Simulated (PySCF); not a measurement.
Geometry relaxation of C7H6O3Ru (part 1 of 2)

System: C7H6O3Ru (RuCp(CO)2(OH)), SMILES [O+]#[C-]->[Ru+]1234([OH])(<-[C-]#[O+])<-[cH]5[cH]->1[cH]->2[cH-]->3[cH]->45.
Method: PBE0-D3(BJ)/def2-SVP geometry optimisation, gas phase (PySCF 2.14.0).

It belongs to a series of runs on one base structure; here: ligand: Me to OH.

Figures and captions count atoms from 1; PySCF's output counts them from 0.

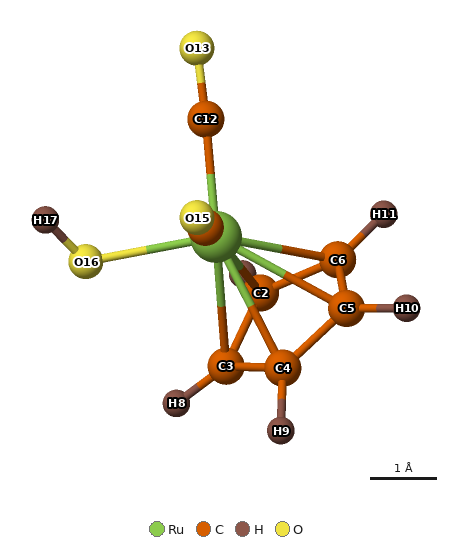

*The input geometry (ball-and-stick view, seen at a tilt; atoms are numbered from 1 in the order of the input). Sticks mark near contacts.*

**Results in brief**

- outcome: converged
- total energy: −590.071688 hartree
- dipole moment: 3.10 D
- point group: C1
- hardware: 1 CPU thread, shared host
- wall time: 10 min
- peak memory: 0.97 GiB

**Notes**

The run takes a singlet; with an open-shell metal another spin state may lie lower.

**Input**
```
{"job": {"xc": "PBE0", "basis": "def2-SVP", "d3": "d3bj", "grid": 1, "maxiter": 30, "shake": 0.03, "kind": "geom"}, "charge": 0, "multiplicity": 1}
Ru     0.115880    -0.023340    -0.640880
C      0.649700    -0.978050     1.249090
C     -0.811370    -0.975630     1.185250
C     -1.104640     0.372780     1.191570
C     -0.068400     1.197890     1.254220
C      1.080470     0.405440     1.326830
H      1.319310    -1.836340     1.429690
H     -1.330620    -1.833240     1.226610
H     -2.237090     0.701470     1.372830
H     -0.087700     2.277170     1.500000
H      2.074770     0.718430     1.563140
C      1.569970     0.014200    -1.710020
O      2.419870     0.022420    -2.393260
C     -0.825540     1.214620    -1.811430
O     -1.318810     1.903710    -2.535450
O     -0.768090    -1.576770    -1.580340
H     -0.706250    -1.605350    -2.567600
```

The first line tells a small driver script what to run in PySCF; the rest is the geometry in Å.

Launch command:
```bash
OMP_NUM_THREADS=1 python <driver script> task.json out
```

**Log**
```
step   0  E = -590.01296742  max force = 0.185473
step   1  E = -590.06307952  max force = 0.024459
step   2  E = -590.06842647  max force = 0.009744
step   3  E = -590.07039726  max force = 0.009236
step   4  E = -590.07093309  max force = 0.005653
step   5  E = -590.07112203  max force = 0.002230
step   6  E = -590.07121881  max force = 0.002389
step   7  E = -590.07128929  max force = 0.002453
step   8  E = -590.07134338  max force = 0.001544
step   9  E = -590.07139339  max force = 0.001265
step  10  E = -590.07144933  max force = 0.002478
step  11  E = -590.07150942  max force = 0.002779
step  12  E = -590.07156456  max force = 0.001717
step  13  E = -590.07160709  max force = 0.001779
step  14  E = -590.07164586  max force = 0.002024
step  15  E = -590.07167653  max force = 0.002022
step  16  E = -590.07168729  max force = 0.000812
step  17  E = -590.07168949  max force = 0.000480
step  18  E = -590.07168516  max force = 0.001432
step  19  E = -590.07168548  max force = 0.001179
step  20  E = -590.07168756  max force = 0.000285
optimisation converged
```

**Trajectory as extended XYZ (Å, eV, eV/Å), 21 frames, from step=0 to step=20**
```
17
Properties=species:S:1:pos:R:3:forces:R:3 step=0 energy=-16055.07061
Ru    0.1159   -0.0233   -0.6409   -2.5236   2.0293  -0.1963
C     0.6497   -0.9780    1.2491    0.2565  -0.5154   0.6482
C    -0.8114   -0.9756    1.1852    5.4053   2.4141   0.5794
C    -1.1046    0.3728    1.1916   -9.5374  -1.3183   0.9082
C    -0.0684    1.1979    1.2542    3.8816   3.7479   0.8430
C     1.0805    0.4054    1.3268    0.1241  -1.7017  -0.0557
H     1.3193   -1.8363    1.4297   -0.4186   0.2642  -0.2885
H    -1.3306   -1.8332    1.2266   -2.6017  -2.9933  -0.2386
H    -2.2371    0.7015    1.3728    2.4664  -0.4583  -0.9305
H    -0.0877    2.2772    1.5000   -0.0905  -0.5103  -0.6179
H     2.0748    0.7184    1.5631    0.7910   0.3337  -0.1835
C     1.5700    0.0142   -1.7100   -5.4059  -0.3875   4.1734
O     2.4199    0.0224   -2.3933    6.6561   0.1548  -5.1240
C    -0.8255    1.2146   -1.8114    2.5488  -3.2838   2.4577
O    -1.3188    1.9037   -2.5354   -1.7297   2.3187  -2.0368
O    -0.7681   -1.5768   -1.5803    0.0558  -0.4085  -1.2944
H    -0.7063   -1.6054   -2.5676    0.1218   0.3142   1.3562
17
Properties=species:S:1:pos:R:3:forces:R:3 step=1 energy=-16056.43423
Ru    0.0811   -0.0060   -0.6262   -0.5159   0.9840  -0.4716
C     0.6703   -0.9888    1.2677   -0.6025   0.5752   0.5311
C    -0.7734   -0.9474    1.2300    0.8959  -0.9204   0.4059
C    -1.2331    0.3893    1.2053    0.1790  -1.1251   0.3370
C    -0.0702    1.2052    1.2653    0.8991   0.6384   0.2779
C     1.0958    0.3847    1.3208   -0.3513  -0.2577   0.0935
H     1.3228   -1.8485    1.4038   -0.1787  -0.1318  -0.1473
H    -1.3435   -1.8742    1.2470   -0.3676   0.1639  -0.3282
H    -2.2746    0.6885    1.2833   -0.0258   0.1516  -0.2787
H    -0.0678    2.2785    1.4382    0.0079   0.1659  -0.3543
H     2.1244    0.7032    1.4937   -0.0689   0.1880  -0.2406
C     1.5885    0.0133   -1.7293   -1.2578  -0.2211   0.8870
O     2.4961    0.0266   -2.4137    1.0101   0.0659  -0.6671
C    -0.8158    1.1725   -1.7706    0.9036  -0.7685   0.4459
O    -1.3447    1.8935   -2.4726   -0.6020   0.6610  -0.4772
O    -0.7909   -1.5640   -1.5633    0.0032  -0.2674  -0.0075
H    -0.6935   -1.5269   -2.5192    0.0717   0.0983  -0.0057
17
Properties=species:S:1:pos:R:3:forces:R:3 step=2 energy=-16056.57973
Ru    0.0658    0.0008   -0.6161   -0.2223   0.3440  -0.3810
C     0.6552   -0.9863    1.2949    0.2831   0.1406   0.3722
C    -0.7656   -0.9854    1.2519    0.2683  -0.0467   0.2679
C    -1.2067    0.3611    1.2267    0.1243  -0.2855   0.1784
C    -0.0519    1.2267    1.2611    0.0964  -0.5011   0.2038
C     1.0939    0.3855    1.3201   -0.0539  -0.1059   0.0954
H     1.2969   -1.8542    1.4092    0.0323  -0.1136  -0.1315
H    -1.3660   -1.9035    1.2186   -0.0188   0.4163  -0.1620
H    -2.2398    0.6664    1.2679   -0.3799   0.2042  -0.1930
H    -0.0489    2.3103    1.3679   -0.0648   0.0062  -0.2065
H     2.1268    0.7145    1.4445   -0.0523   0.0174  -0.1603
C     1.5615    0.0227   -1.7213    0.0437  -0.2094   0.0723
O     2.4866    0.0498   -2.4014   -0.0990   0.0446   0.1111
C    -0.8048    1.1675   -1.7610    0.0150   0.1030  -0.0696
O    -1.3578    1.9031   -2.4434   -0.0532   0.0409   0.0034
O    -0.7928   -1.5739   -1.5547    0.0478  -0.0770   0.1497
H    -0.6810   -1.5059   -2.5048    0.0333   0.0221  -0.1502
17
Properties=species:S:1:pos:R:3:forces:R:3 step=3 energy=-16056.63336
Ru    0.0549    0.0041   -0.6092   -0.2167   0.0185  -0.2977
C     0.6735   -0.9905    1.3149    0.2177   0.0377   0.1497
C    -0.7444   -0.9896    1.2741   -0.2070  -0.0185   0.0821
C    -1.2079    0.3489    1.2377    0.1023   0.0622   0.1440
C    -0.0443    1.2121    1.2603   -0.2237  -0.1988   0.1555
C     1.1041    0.3802    1.3201    0.0018  -0.0086   0.0289
H     1.3129   -1.8665    1.3985    0.0042  -0.0106  -0.0916
H    -1.3667   -1.8855    1.2016    0.0522   0.1586  -0.0448
H    -2.2527    0.6697    1.2375    0.1615  -0.0462  -0.0899
H    -0.0476    2.2993    1.3160   -0.0279   0.0050  -0.0912
H     2.1353    0.7234    1.3981   -0.0058   0.0030  -0.0627
C     1.5455    0.0175   -1.7063    0.4749  -0.0702  -0.2464
O     2.4826    0.0535   -2.3753   -0.3755  -0.0112   0.2971
C    -0.8194    1.1773   -1.7485   -0.1973   0.3169  -0.1284
O    -1.3915    1.9229   -2.4100    0.1895  -0.2335   0.1865
O    -0.7895   -1.5814   -1.5492    0.0606   0.0259   0.0363
H    -0.6732   -1.4960   -2.5000   -0.0107  -0.0302  -0.0271
17
Properties=species:S:1:pos:R:3:forces:R:3 step=4 energy=-16056.64794
Ru    0.0460    0.0057   -0.6084   -0.1415  -0.0832  -0.1787
C     0.6864   -0.9906    1.3189   -0.0070   0.0202   0.0270
C    -0.7360   -0.9930    1.2855   -0.0548   0.0038  -0.0059
C    -1.2040    0.3403    1.2492    0.2477   0.1090   0.0968
C    -0.0464    1.2062    1.2648   -0.1682  -0.0568   0.0762
C     1.1076    0.3824    1.3154    0.0273   0.0153   0.0044
H     1.3273   -1.8681    1.3766    0.0067   0.0186  -0.0479
H    -1.3667   -1.8758    1.1930    0.0327  -0.0353   0.0065
H    -2.2416    0.6627    1.2290   -0.0678  -0.0157  -0.0273
H    -0.0589    2.2945    1.2937   -0.0036  -0.0001  -0.0263
H     2.1365    0.7358    1.3638    0.0157  -0.0059  -0.0068
C     1.5414    0.0143   -1.6992    0.2907  -0.0003  -0.1609
O     2.4860    0.0514   -2.3545   -0.2246  -0.0261   0.1842
C    -0.8344    1.1865   -1.7357   -0.0773   0.1523  -0.0395
O    -1.4105    1.9361   -2.3867    0.0993  -0.1069   0.0825
O    -0.7862   -1.5865   -1.5465    0.0408   0.0377  -0.0065
H    -0.6748   -1.5023   -2.4988   -0.0161  -0.0267   0.0221
17
Properties=species:S:1:pos:R:3:forces:R:3 step=5 energy=-16056.65308
Ru    0.0389    0.0065   -0.6112   -0.0862  -0.0485  -0.0789
C     0.6945   -0.9872    1.3135   -0.0405  -0.0042  -0.0030
C    -0.7289   -0.9967    1.2903    0.0285   0.0041  -0.0338
C    -1.2003    0.3343    1.2605    0.0018   0.1147   0.0424
C    -0.0510    1.2046    1.2697   -0.0428  -0.0019   0.0135
C     1.1090    0.3876    1.3083    0.0236   0.0298  -0.0069
H     1.3394   -1.8623    1.3531    0.0173   0.0121  -0.0182
H    -1.3564   -1.8800    1.1944    0.0138  -0.0715   0.0183
H    -2.2419    0.6529    1.2364    0.0261  -0.0452   0.0024
H    -0.0707    2.2930    1.2888    0.0027  -0.0001   0.0003
H     2.1369    0.7464    1.3422    0.0066  -0.0075   0.0131
C     1.5400    0.0145   -1.6971    0.0126   0.0042   0.0047
O     2.4904    0.0477   -2.3396   -0.0058  -0.0150   0.0262
C    -0.8449    1.1932   -1.7295    0.0521  -0.0148   0.0286
O    -1.4182    1.9463   -2.3761   -0.0159   0.0396  -0.0226
O    -0.7846   -1.5895   -1.5450    0.0130   0.0106   0.0033
H    -0.6808   -1.5119   -2.4984   -0.0067  -0.0063   0.0108
17
Properties=species:S:1:pos:R:3:forces:R:3 step=6 energy=-16056.65571
Ru    0.0313    0.0075   -0.6148   -0.0656   0.0030  -0.0062
C     0.7026   -0.9828    1.3054   -0.0045  -0.0087  -0.0064
C    -0.7201   -1.0011    1.2925    0.0195  -0.0026  -0.0340
C    -1.1988    0.3283    1.2703   -0.0240   0.0143   0.0000
C    -0.0566    1.2041    1.2727    0.0339   0.0187  -0.0204
C     1.1095    0.3944    1.3007    0.0104   0.0267  -0.0163
H     1.3536   -1.8539    1.3314    0.0153   0.0102   0.0009
H    -1.3394   -1.8911    1.1998    0.0053  -0.0402   0.0172
H    -2.2419    0.6376    1.2490   -0.0156  -0.0188   0.0142
H    -0.0825    2.2924    1.2880    0.0017   0.0004   0.0127
H     2.1362    0.7576    1.3266   -0.0008   0.0000   0.0162
C     1.5358    0.0168   -1.6954   -0.1228  -0.0109   0.0850
O     2.4926    0.0454   -2.3263    0.1134  -0.0010  -0.0625
C    -0.8535    1.1984   -1.7278    0.0894  -0.0645   0.0380
O    -1.4230    1.9568   -2.3709   -0.0489   0.0774  -0.0475
O    -0.7854   -1.5921   -1.5433   -0.0064  -0.0114   0.0082
H    -0.6888   -1.5191   -2.4976   -0.0003   0.0074   0.0009
17
Properties=species:S:1:pos:R:3:forces:R:3 step=7 energy=-16056.65763
Ru    0.0225    0.0088   -0.6185   -0.0379   0.0269   0.0450
C     0.7135   -0.9773    1.2959    0.0270   0.0007  -0.0094
C    -0.7083   -1.0078    1.2935    0.0133  -0.0078  -0.0169
C    -1.1979    0.3188    1.2797   -0.0547  -0.0525  -0.0325
C    -0.0631    1.2031    1.2743    0.0551   0.0227  -0.0378
C     1.1101    0.4032    1.2916   -0.0095   0.0033  -0.0184
H     1.3728   -1.8424    1.3102    0.0119   0.0051   0.0137
H    -1.3170   -1.9067    1.2067    0.0010   0.0044   0.0106
H    -2.2448    0.6163    1.2655   -0.0016  -0.0037   0.0195
H    -0.0965    2.2913    1.2893   -0.0041  -0.0003   0.0180
H     2.1347    0.7726    1.3116   -0.0060   0.0083   0.0119
C     1.5291    0.0209   -1.6941   -0.1261  -0.0297   0.0819
O     2.4931    0.0460   -2.3141    0.1163   0.0107  -0.0736
C    -0.8620    1.2030   -1.7275    0.0629  -0.0337   0.0135
O    -1.4272    1.9688   -2.3664   -0.0333   0.0498  -0.0294
O    -0.7884   -1.5954   -1.5412   -0.0164  -0.0176   0.0096
H    -0.6992   -1.5238   -2.4961    0.0021   0.0133  -0.0057
17
Properties=species:S:1:pos:R:3:forces:R:3 step=8 energy=-16056.65910
Ru    0.0136    0.0101   -0.6213   -0.0116   0.0320   0.0618
C     0.7271   -0.9719    1.2865    0.0359   0.0140  -0.0134
C    -0.6939   -1.0165    1.2938    0.0090  -0.0175   0.0060
C    -1.1972    0.3057    1.2875   -0.0368  -0.0794  -0.0461
C    -0.0706    1.2010    1.2747    0.0355   0.0142  -0.0374
C     1.1103    0.4126    1.2823   -0.0121  -0.0104  -0.0139
H     1.3961   -1.8297    1.2923    0.0057   0.0025   0.0188
H    -1.2914   -1.9240    1.2137   -0.0055   0.0297   0.0007
H    -2.2477    0.5902    1.2829   -0.0028   0.0101   0.0179
H    -0.1134    2.2888    1.2924   -0.0092  -0.0015   0.0163
H     2.1317    0.7908    1.2984   -0.0068   0.0143   0.0038
C     1.5209    0.0258   -1.6939   -0.0469  -0.0406   0.0289
O     2.4910    0.0507   -2.3057    0.0447   0.0165  -0.0356
C    -0.8701    1.2077   -1.7276    0.0183   0.0187  -0.0078
O    -1.4311    1.9811   -2.3622    0.0010  -0.0036   0.0033
O    -0.7930   -1.5984   -1.5390   -0.0187  -0.0098   0.0028
H    -0.7109   -1.5246   -2.4944    0.0003   0.0108  -0.0061
17
Properties=species:S:1:pos:R:3:forces:R:3 step=9 energy=-16056.66047
Ru    0.0051    0.0115   -0.6232    0.0190   0.0123   0.0553
C     0.7441   -0.9660    1.2769    0.0266   0.0179  -0.0144
C    -0.6760   -1.0284    1.2936    0.0176  -0.0186   0.0270
C    -1.1966    0.2873    1.2939   -0.0120  -0.0650  -0.0414
C    -0.0801    1.1967    1.2747   -0.0018   0.0071  -0.0229
C     1.1103    0.4234    1.2727   -0.0153  -0.0180  -0.0036
H     1.4247   -1.8148    1.2768    0.0010  -0.0005   0.0169
H    -1.2619   -1.9440    1.2195   -0.0092   0.0324  -0.0095
H    -2.2508    0.5578    1.3011    0.0028   0.0143   0.0111
H    -0.1354    2.2838    1.2982   -0.0126  -0.0011   0.0084
H     2.1271    0.8140    1.2859   -0.0065   0.0147  -0.0046
C     1.5116    0.0321   -1.6954    0.0514  -0.0398  -0.0341
O     2.4857    0.0607   -2.3025   -0.0460   0.0155   0.0153
C    -0.8781    1.2131   -1.7256   -0.0201   0.0620  -0.0179
O    -1.4348    1.9939   -2.3559    0.0248  -0.0439   0.0245
O    -0.7988   -1.6004   -1.5373   -0.0164   0.0069  -0.0070
H    -0.7247   -1.5214   -2.4930   -0.0033   0.0039  -0.0032
17
Properties=species:S:1:pos:R:3:forces:R:3 step=10 energy=-16056.66199
Ru   -0.0036    0.0134   -0.6239    0.0489  -0.0132   0.0232
C     0.7683   -0.9589    1.2657    0.0013   0.0202  -0.0096
C    -0.6503   -1.0463    1.2931    0.0203  -0.0131   0.0397
C    -1.1951    0.2597    1.3005    0.0155  -0.0245  -0.0214
C    -0.0941    1.1891    1.2756   -0.0382  -0.0097   0.0032
C     1.1095    0.4371    1.2623   -0.0080  -0.0089   0.0089
H     1.4642   -1.7952    1.2604   -0.0027  -0.0008   0.0097
H    -1.2218   -1.9708    1.2237   -0.0083   0.0163  -0.0180
H    -2.2536    0.5121    1.3227    0.0042   0.0091   0.0002
H    -0.1683    2.2749    1.3080   -0.0119  -0.0019  -0.0044
H     2.1188    0.8467    1.2723   -0.0026   0.0104  -0.0119
C     1.4999    0.0414   -1.7001    0.1274  -0.0251  -0.0821
O     2.4752    0.0787   -2.3060   -0.1190   0.0072   0.0569
C    -0.8880    1.2211   -1.7195   -0.0404   0.0753  -0.0103
O    -1.4404    2.0095   -2.3445    0.0337  -0.0632   0.0325
O    -0.8063   -1.6002   -1.5369   -0.0132   0.0263  -0.0175
H    -0.7430   -1.5130   -2.4928   -0.0070  -0.0044   0.0008
```

Hardware used: one thread of Arm Neoverse V1. The machine was shared with other jobs.
